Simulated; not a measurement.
**Geometry relaxation of Hg**

System: Hg (Im-3m, 1 atom in the cell).
Method: DFT, LDA, PAW with the program's default frozen-core files, scalar-relativistic, no spin polarisation.

The structure was built on a prototype by a generator; it need not be a known phase. It belongs to a series of runs on one base structure; here: cell relaxed at zero pressure.

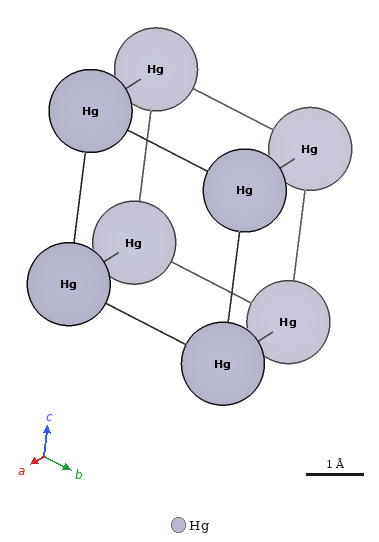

Figure 1. The structure as given in the input (spheres-only view of the cell of the calculation, seen slightly off an axis). An atom can appear more than once, as a periodic image.

**Key numbers**

| quantity | value |
| --- | --- |
| outcome | converged |
| space group (tolerance 0.01 Å) | Im-3m (229) |
| electrons treated | 20 |
| free energy | −13522.4118 eV |
| Fermi energy | 15.315 eV |
| pressure | 0.00 GPa |
| final volume | 22.50 Å³ |
| largest force (length of the vector) at the end | under 0.001 eV/Å |
| final cell | a = 3.080 Å, b = 3.080 Å, c = 3.080 Å, α = 109.47°, β = 109.47°, γ = 109.47° |
| hardware | 1 thread of Arm Neoverse V2, 112 GiB of memory available, shared host |
| wall time | 9.5 s |
| peak memory | 0.35 GiB |

**Remarks**

Spin–orbit coupling is left out, which matters for Hg.

**Input**
```yaml
crystal:
  lattice:
    - [-1.7834648247, 1.7834648247, 1.7834648247]
    - [1.7834648247, -1.7834648247, 1.7834648247]
    - [1.7834648247, 1.7834648247, -1.7834648247]
  atoms:
    - { symbol: Hg, position: [0.0, 0.0, 0.0] }
kpoints:
  mp_grid: { grid: [20, 20, 20] }
scf:
  occupations: { method: fermi_dirac, width: 0.1 }
hamiltonian:
  xc: lda
  pseudopotentials: { kind: paw }
output:
  forces: true
  stress: true
relax:
  f_tol: 0.005
  max_steps: 40
  cell: {}
```

Command:
```bash
dft run input.yaml --threads 1 --pin off --max-ram 3584MiB --backend cpu --events-out ev --progress --plain --runs-dir out
```

**What the program printed**
```
Engine: dft, aarch64-unknown-linux-gnu
Pseudopotentials: kind: paw
Pseudopotential: Hg, paw, valence charge 20, recommended cutoff 420 eV (normal), Hg.paw
Functional definition: SPW92
  exchange = slater_x
  correlation = pw_c
Crystal: 1 atoms, lattice volume = 22.691 Å³
Basis set: ecut = 420 eV, 429 PW (Γ)
Bands: 14, of which v1, the nominal top of the filled ones, is band 10 counted from 1 (9 counted from 0)
Symmetry: 48 space group operations
Space group: Im-3m (ITA 229), of the structure as read, at distance tolerance 2.8e-5 Å
k-points: 256 of 8000
Non-local potential: Hg, projectors of the file, l = 0: 3, l = 1: 2, l = 2: 2, l = 3: 1
PAW form: soft (Blöchl's): semilocal exchange-correlation on the pseudo side does not see the compensation charge
PAW frozen core: Hg, regenerated for the run's functional, and the local potential with it (the file was generated under x = pbe(κ = 0.804, μ = 0.2195149727645171), c = pbe(β = 0.06672455060314922))
PAW one-centre angular grid: Hg, 590 points (default); XC on 64 Gauss nodes
Initial density: superposition of atomic densities (neutral atoms: chi_scale 0, normalization atom), corrected by the library's trained network
Initial wavefunctions: pseudopotential atomic-orbital guess
Functional: x = slater, c = lda
SCF iter   1: F=—  HF=-13522.412766 eV  |F-HF|=—  |Δ(HF+E_count)|=         —  Δρ=5.91e-3  dr2=4.31e-3  ethr=1.77e-3  ⟨swp⟩=4.9  Hψ=18193  notcnv=0
preconditioner: auto → Kerker (q_TF=auto, 2.671 Å⁻¹)  [metal: Δε(μ)=0.049 eV  Ē_g=15.305 eV  σ=0.100 eV  W_gap=0.12  n_scr=12 (ndim 8)  ℏωp=27.0 eV  f_vac=0.000  D(μ)=0.22/eV (n_scr^D=0)]
SCF iter   2: F=—  HF=-13522.411766 eV  |F-HF|=—  |Δ(HF+E_count)|=   1.00e-3  Δρ=2.87e-3  dr2=6.94e-4  ethr=2.15e-5  ⟨swp⟩=2.2  Hψ=6968  notcnv=0
SCF iter   3: F=—  HF=-13522.411592 eV  |F-HF|=—  |Δ(HF+E_count)|=   1.74e-4  Δρ=6.73e-4  dr2=2.79e-5  ethr=3.47e-6  ⟨swp⟩=2.1  Hψ=4835  notcnv=0
SCF iter   4: F=—  HF=-13522.411590 eV  |F-HF|=—  |Δ(HF+E_count)|=   2.24e-6  Δρ=6.96e-5  dr2=1.09e-6  ethr=1.39e-7  ⟨swp⟩=1.6  Hψ=4937  notcnv=0
iter 5 did not close the SCF: its close was put off for the readings that it lacked (scf_convergence_deferred on its scf_iter line)
SCF iter   5: F=-13522.411590 eV  HF=-13522.411590 eV  |F-HF|=1.52e-8  |Δ(HF+E_count)|=   9.22e-8  Δρ=2.32e-5  dr2=8.01e-8  ethr=5.44e-9  ⟨swp⟩=2.3  Hψ=5324  notcnv=0
SCF iter   6: F=-13522.411590 eV  HF=-13522.411590 eV  |F-HF|=1.14e-9  |Δ(HF+E_count)|=   2.77e-9  Δρ=3.04e-6  dr2=2.31e-9  ethr=4.00e-10  ⟨swp⟩=2.0  Hψ=12498  notcnv=0
SCF 1 converged in 6 iterations: F = -13522.411590 eV  dr2 = 2.31e-9
  greatest PAW one-centre occupation: 1.000 electrons in one spin orbital (limit 2), on the Hg atom at site 0 (counted from 0), in its partial waves of l = 0
relax step   1: F+E_penalty+E_count = -13522.41159014 eV  Δ(F+E_penalty+E_count) = +0.000e0 eV  max|allowed force component| = 0.000e0 eV/Å  Δτ_max = 0.0000 Å  P = -0.407 GPa  Ω = 22.691 Å³  (6 SCF iters, dr2 threshold 1.00e-7 eV, accepted)
Crystal: 1 atoms, lattice volume = 22.502 Å³
Initial density: handed on by an earlier stage of this run
Initial wavefunctions: those handed on with the density
iter 1 solved again at ethr=1.00e-7 eV; its pass at ethr=3.10e-3 eV (dr2=2.01e-5 eV) is discarded
SCF iter   1: F=—  HF=-13522.411893 eV  |F-HF|=—  |Δ(HF+E_count)|=         —  Δρ=3.99e-4  dr2=4.59e-5  ethr=1.00e-7  ⟨swp⟩=2.4  Hψ=23063  notcnv=0
eigensolver tolerance schedule calibrated: the retry pair's looser diagonalisation under-reported the residual by θ = 0.56 (0.13/decade); ethr = c·dr2/N_el runs at the constant in force after the calibration composes with the one it found (an armed cap, an earlier calibration), c = 6.4e-2
preconditioner: auto → Kerker (q_TF=auto, 2.675 Å⁻¹)  [metal: Δε(μ)=0.057 eV  Ē_g=15.414 eV  σ=0.100 eV  W_gap=0.14  n_scr=12 (ndim 8)  ℏωp=27.1 eV  f_vac=0.000  D(μ)=0.22/eV (n_scr^D=0)]
SCF iter   2: F=—  HF=-13522.411881 eV  |F-HF|=—  |Δ(HF+E_count)|=   1.11e-5  Δρ=2.10e-4  dr2=1.25e-5  ethr=1.00e-7  ⟨swp⟩=2.6  Hψ=5089  notcnv=0
SCF iter   3: F=—  HF=-13522.411877 eV  |F-HF|=—  |Δ(HF+E_count)|=   4.28e-6  Δρ=5.15e-5  dr2=4.71e-7  ethr=3.98e-8  ⟨swp⟩=2.0  Hψ=5006  notcnv=0
SCF iter   4: F=-13522.411877 eV  HF=-13522.411877 eV  |F-HF|=2.80e-9  |Δ(HF+E_count)|=   1.00e-8  Δρ=1.11e-5  dr2=1.61e-8  ethr=3.18e-10  ⟨swp⟩=4.0  Hψ=11200  notcnv=0
SCF 2 converged in 4 iterations: F = -13522.411877 eV  dr2 = 1.61e-8
relax step   2: F+E_penalty+E_count = -13522.41187716 eV  Δ(F+E_penalty+E_count) = -2.870e-4 eV  max|allowed force component| = 0.000e0 eV/Å  Δτ_max = 0.0000 Å  P = -0.001 GPa  Ω = 22.502 Å³  energy of the carried Pulay correction = +4.357e-5 eV  (4 SCF iters, dr2 threshold 1.00e-7 eV, accepted)
Initial wavefunctions: pseudopotential atomic-orbital guess (no wavefunctions were taken with the density)
iter 1 solved again at ethr=3.67e-10 eV; its pass at ethr=3.10e-3 eV (dr2=7.35e-8 eV) is discarded
SCF iter   1: F=—  HF=-13522.411831 eV  |F-HF|=—  |Δ(HF+E_count)|=         —  Δρ=2.39e-5  dr2=4.05e-8  ethr=3.67e-10  ⟨swp⟩=4.3  Hψ=31039  notcnv=0
preconditioner: auto → Kerker (q_TF=auto, 2.675 Å⁻¹)  [metal: Δε(μ)=0.057 eV  Ē_g=15.419 eV  σ=0.100 eV  W_gap=0.14  n_scr=12 (ndim 8)  ℏωp=27.1 eV  f_vac=0.000  D(μ)=0.22/eV (n_scr^D=0)]
SCF iter   2: F=—  HF=-13522.411831 eV  |F-HF|=—  |Δ(HF+E_count)|=   8.31e-9  Δρ=1.14e-5  dr2=9.06e-9  ethr=2.03e-10  ⟨swp⟩=2.1  Hψ=6035  notcnv=0
SCF iter   3: F=—  HF=-13522.411831 eV  |F-HF|=—  |Δ(HF+E_count)|=  7.28e-11  Δρ=2.84e-6  dr2=1.38e-9  ethr=4.53e-11  ⟨swp⟩=2.0  Hψ=6130  notcnv=0
SCF iter   4: F=—  HF=-13522.411831 eV  |F-HF|=—  |Δ(HF+E_count)|=  3.82e-11  Δρ=5.44e-7  dr2=2.68e-11  ethr=6.91e-12  ⟨swp⟩=2.0  Hψ=5753  notcnv=0
SCF iter   5: F=-13522.411831 eV  HF=-13522.411831 eV  |F-HF|=5.46e-12  |Δ(HF+E_count)|=  1.46e-11  Δρ=5.77e-8  dr2=5.44e-13  ethr=1.00e-12  ⟨swp⟩=4.9  Hψ=12661  notcnv=0
SCF 3 converged in 5 iterations: F = -13522.411831 eV  dr2 = 5.44e-13
relax step   3: F+E_penalty+E_count = -13522.41183106 eV  Δ(F+E_penalty+E_count) = +4.610e-5 eV  max|allowed force component| = 0.000e0 eV/Å  Δτ_max = 0.0000 Å  P = +0.000 GPa  Ω = 22.502 Å³  stress off target by 4.85e-4 GPa  SCF on the basis re-selected at this cell (its energy is not comparable with the rows above)  (5 SCF iters)
```

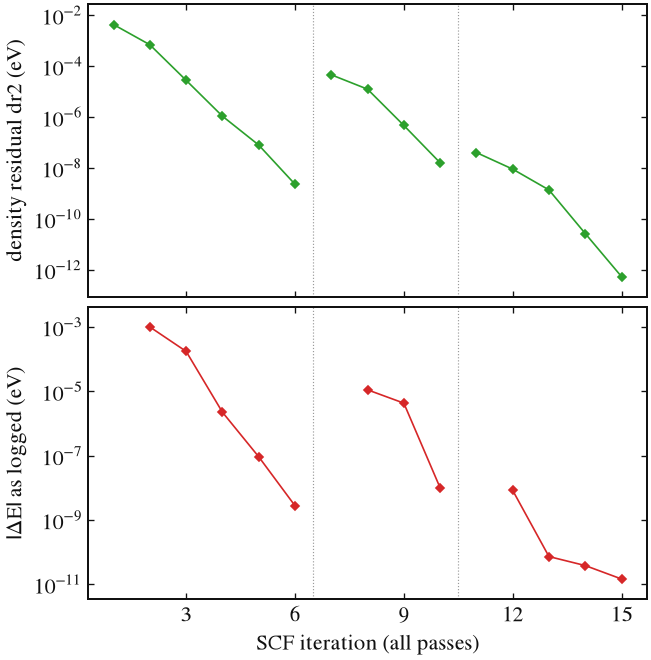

Figure 2. Convergence of the self-consistent field: density residual dr2 and size of the energy change against the SCF iteration. The dotted lines part the SCF passes of the relaxation: geometry steps, rejected trials and re-solves on a re-selected basis. The passes take 6, 4 and 5 iterations.

```
basis re-selected at this cell: Δ(F+E_penalty+E_count) = +4.610e-5 eV, ΔP = +0.002 GPa vs the last step (what re-selecting the basis moved, of the pressure what is left beyond the Pulay correction that the steps carried, after the strain that the cell walked since its last selection, with what the two solves' SCF thresholds leave and, on support functions, any second-order correction that the steps lacked; it is no measure of the basis error at this ecutwfc). This SCF's stress stands 4.85e-4 GPa from its target on what of the cell is left free (relax.cell.stress_tol is 5.00e-2 GPa) and its largest allowed force component is 0.00e0 eV/Å (relax.f_tol is 5.00e-3 eV/Å): within both
SCF converged after 5 iterations
Free energy (F): -13522.411831 eV
Harris-Foulkes:  -13522.411831 eV  (|F-HF|=5.46e-12)
Internal energy: -13522.404277 eV  (E = F + TS)
E sigma→0 (E₀):  -13522.408054 eV
Entropy (-TS):   -0.007554 eV (-7.554 meV/atom)
Fermi energy:    15.314554 eV
--- Per-component energies (eV) ---
  E_band       = -376.610487
  E_kinetic    = 605.415832
  E_local      = -2423.286915  (includes V_loc(G=0)·N_el)
  E_nonlocal   = 80.213447
  E_hartree    = 1036.285217
  E_xc         = -219.522712
  E_vxc        = -262.723038  (∫ρ·V_xc dr)
  E_paw        = -9655.567332  (= ΣΔE_a)
  E_vpaw       = -448.801059  (= ΣTr[D̂ρ^β])
  E_aug_tail   = 0.000843  (compensation charges beyond the density's cutoff)
  E_ewald      = -2946.518750
  E_core_change = 0.576093  (= ΣΔE_core)
  E_smearing   = -0.007554  (= −TS)
  E_closure    = 0.000000  (closes the sum)
  Σ components = -13522.411831   (vs F -13522.411831, Δ=0.00e0)
--- Forces (eV/Å), atoms counted from 1 ---
  atom   1  Hg     0.00000000     0.00000000     0.00000000
  max |Σ_I F_I| component: 3.94e-31 eV/Å
--- Stress (GPa, compression-positive) ---
        0.000485      -0.000000       0.000000
        0.000000       0.000485       0.000000
       -0.000000      -0.000000       0.000485
  P = ⅓ Tr σ = 0.0005 GPa (0.005 kbar)
--- Relaxed structure (2 steps of the walk, 2 accepted, 1 SCFs on fresh bases) ---
  F+E_penalty+E_count = -13522.41183106 eV   max|allowed force component| = 0.000e0 eV/Å   (the final SCF, on the basis selected at the relaxed cell)
  cell:  # Å, volume = 22.5018 Å³
    - [-1.7784944174923698, 1.7784944174923698, 1.7784944174923698]
    - [1.7784944174923698, -1.7784944174923698, 1.7784944174923698]
    - [1.7784944174923698, 1.7784944174923698, -1.7784944174923698]
  atoms:
    - { symbol: Hg, position: [0.0, 0.0, 0.0] }
```

**Trajectory as extended XYZ (Å, eV, eV/Å), 3 frames, from step=1 to step=3**
```
1
Lattice="-1.7835 1.7835 1.7835 1.7835 -1.7835 1.7835 1.7835 1.7835 -1.7835" Properties=species:S:1:pos:R:3:forces:R:3 step=1 energy=-13522.41159 pressure_GPa=-0.41
Hg    0.0000    0.0000    0.0000    0.0000   0.0000   0.0000
1
Lattice="-1.7785 1.7785 1.7785 1.7785 -1.7785 1.7785 1.7785 1.7785 -1.7785" Properties=species:S:1:pos:R:3:forces:R:3 step=2 energy=-13522.41188 pressure_GPa=-0.00
Hg    0.0000    0.0000    0.0000    0.0000   0.0000   0.0000
1
Lattice="-1.7785 1.7785 1.7785 1.7785 -1.7785 1.7785 1.7785 1.7785 -1.7785" Properties=species:S:1:pos:R:3:forces:R:3 step=3 energy=-13522.41183 pressure_GPa=0.00
Hg    0.0000    0.0000    0.0000    0.0000   0.0000   0.0000
```
